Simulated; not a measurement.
# A thicker film of GaN (10-10) from two thinner ones

In a field along its normal an insulating film takes a dipole p. Written as a length, p/(ε₀AE), it should grow by 1 − 1/ε for each ångström added.

How it was computed: unnamed code, plane waves with PAW datasets (the program's set soft_2), PBEsol; wurtzite films relaxed at a bulk in-plane lattice constant near the measured one, then held in weak fields of both signs with a dipole correction (A is the cell's area, E the outer field).

| run | distance between the outer atoms (Å) | p/(ε₀AE) (Å) |
| --- | --- | --- |
| 3 units | 6.380 | 7.436 |
| 4 units | 9.134 | 9.724 |
| 6 units | 14.641 | ? |

**Question.** What value belongs in the row marked “?”, and how far can the other rows tell?

Two rows fix a line: slope = (9.724 − 7.436) / (9.134 − 6.380) = 0.8308, intercept 2.1355. That slope means ε = 1/(1 − 0.8308) = 5.91. At 14.641 it gives 0.8308 × 14.641 + 2.1355 = 14.299 Å, beyond the rows fitted. Rounding of the rows alone allows about ±0.005 Å there; two rows can't show whether the line holds.

The run itself gives 14.285 Å: a miss of −0.014 Å, or 0.1 % of the value. The length is met to within 1 %, though ε is more sensitive than the length: the two thickest films give ε = 5.82.

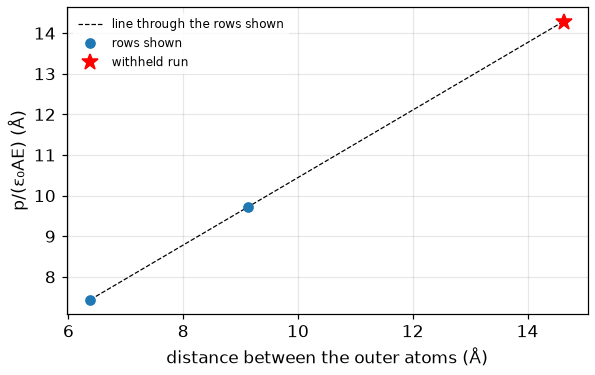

The fit and the withheld run.

**Limits.** This is the electronic response alone. A unit is one step of the cut along the normal (a plane, a pair of planes or a cell), and the layers relax along it, away from their bulk spacing where the functional's lattice constant differs from the one held.

Wall times in the study that this comes from, which may hold more runs than are used here (PBEsol, GaN, k-mesh 8×6×1, cutoff 420 eV), all on 4 threads of Arm Neoverse V2, shared host:

| run | atoms | runs | wall time |
| --- | --- | --- | --- |
| relaxation of atoms | 12 | 3 | 49 to 86 s each |
| SCF | 12 | 3 | 18 to 23 s each |
| relaxation of atoms | 16 | 1 | 2.3 min |
| SCF | 16 | 3 | 31 to 40 s each |
| relaxation of atoms | 24 | 3 | 3.3 to 5.4 min each |
| SCF and DOS | 24 | 1 | 74 s |
| SCF | 24 | 2 | 87 s each |
